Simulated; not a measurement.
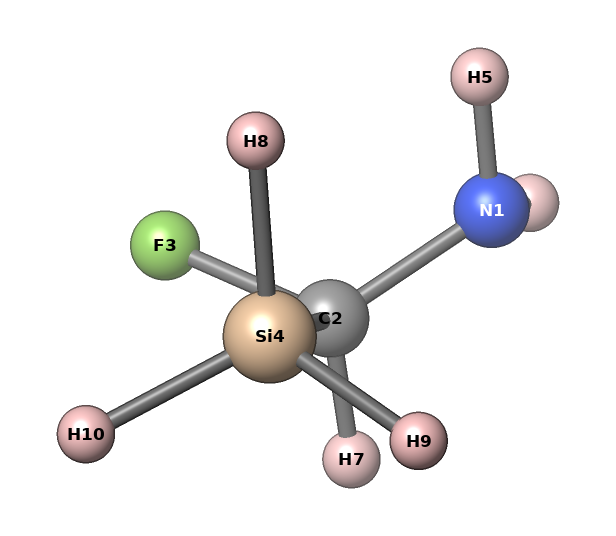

C2 lies behind Si4. The molecule seen a little off the Si4–C2 bond, Si4 in front. Atoms fade into the background with distance from the viewer. Computed geometry: PBE-D4/def2-SVP optimisation. No frequency run is at hand to confirm it as a minimum.

Q: What is the torsion angle H8–Si4–C2–F3? The sign is positive where the front bond must turn clockwise to cover the back bond.

A: −70°, synclinal (gauche). The bonds about Si4–C2 are staggered.

Timing: a run of the calculation behind this (10 atoms in its input) took 24 s on 2 threads of Arm Neoverse V1. The host was shared, so the time is rough. The program was a development build.
